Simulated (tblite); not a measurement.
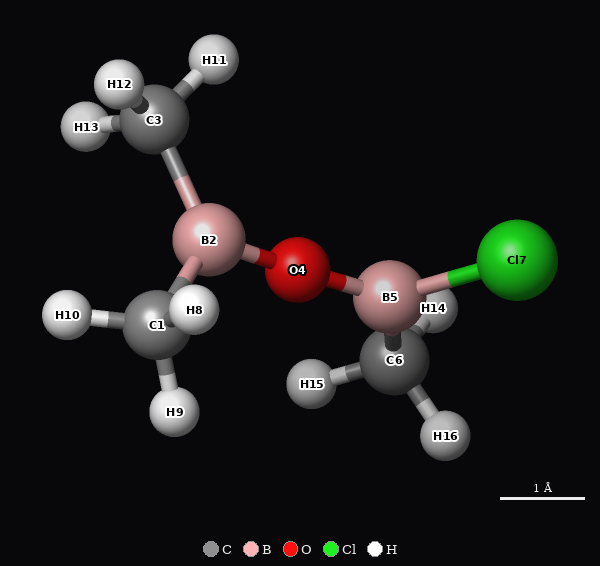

Figure 1. The structure (ball-and-stick view, seen at a tilt; atoms are numbered from 1 in the order of the input).

**Run report: C₃H₉B₂ClO, frequency calculation**

- system: C₃H₉B₂ClO
- method: GFN2-xTB harmonic vibrations, gas phase (tblite 0.8.0)

It belongs to a series of runs on one base structure; here: H on B replaced by CH3.

Input file:
```
{"job": {"kind": "ir", "xc": "GFN2-xTB", "basis": "xTB"}, "charge": 0, "multiplicity": 1}
C     -1.700422    -1.418665     0.241199
B     -0.961557    -0.012040     0.365664
C     -1.765384     1.356479     0.219737
O      0.340351     0.017741     0.573542
B      1.601781     0.038798     0.878066
C      2.780321     0.043530    -0.190641
Cl     2.021122     0.061882     2.595781
H     -2.068049    -1.722551     1.219936
H     -1.036806    -2.206599    -0.106050
H     -2.561487    -1.378701    -0.419374
H     -1.265363     2.187810     0.709967
H     -2.774333     1.283657     0.615583
H     -1.859935     1.615641    -0.833527
H      3.360131     0.961765    -0.129168
H      2.404698    -0.047989    -1.206002
H      3.477333    -0.771815    -0.011157
```

The first line tells a small driver script what to run in tblite; the rest is the geometry in Å.

Machine: 1 CPU thread, shared host.

Command:
```bash
OMP_NUM_THREADS=1 python <driver script> task.json out
```

Log:
```
mode    cm-1     km/mol
  1      24.2      0.26
  2      57.2      0.33
  3      63.1      1.00
  4      64.8      1.10
  5      75.4      0.68
  6      78.6      0.06
  7     209.8      0.85
  8     281.5      1.83
  9     328.2      1.82
 10     355.1      1.27
 11     399.8      6.92
 12     433.4     10.14
 13     507.5     18.83
 14     666.9     41.21
 15     757.6      1.23
 16     821.6     11.11
 17     851.2      2.36
 18     868.4     51.99
 19     909.3    107.38
 20     931.1     71.92
 21     977.8    174.29
 22    1113.0    159.23
 23    1222.9     20.90
 24    1379.0     40.89
 25    1383.3     53.84
 26    1384.8     13.45
 27    1478.9      4.96
 28    1480.5     67.39
 29    1486.6      5.31
 30    1487.8      1.77
 31    1490.5      2.57
 32    1492.1     18.55
 33    1554.3    828.82
 34    3017.6      2.81
 35    3020.1     37.71
 36    3028.1      9.74
 37    3041.2     28.63
 38    3041.5     22.62
 39    3043.5     25.34
 40    3048.8     14.09
 41    3050.2     12.99
 42    3053.7     43.38
```

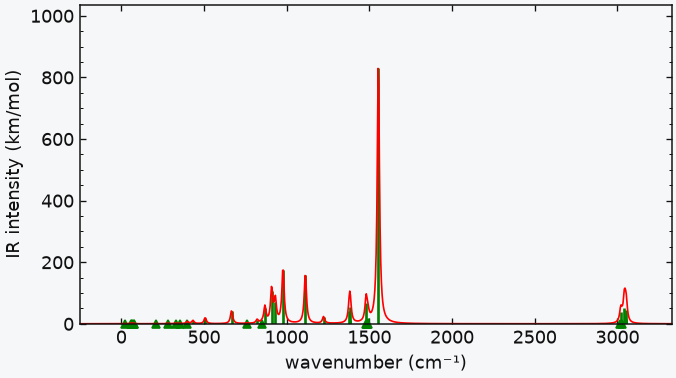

Figure 2. Harmonic infrared spectrum, unscaled: sticks (degenerate modes added up, dark ones marked on the axis) with a Lorentzian envelope of 16 cm⁻¹ full width, scaled to the tallest stick. 42 modes from 24 to 3054 cm⁻¹, none imaginary. The strongest line is at 1554 cm⁻¹ (829 km/mol).

Results in brief:

```tsv
quantity	value
outcome	converged
total energy	−604.6467 eV
zero-point energy	77.1410 kcal/mol
wall time	0.78 s
peak memory	0.18 GiB
```

Hardware used: one thread of Arm Neoverse N1. The machine was shared with other jobs.
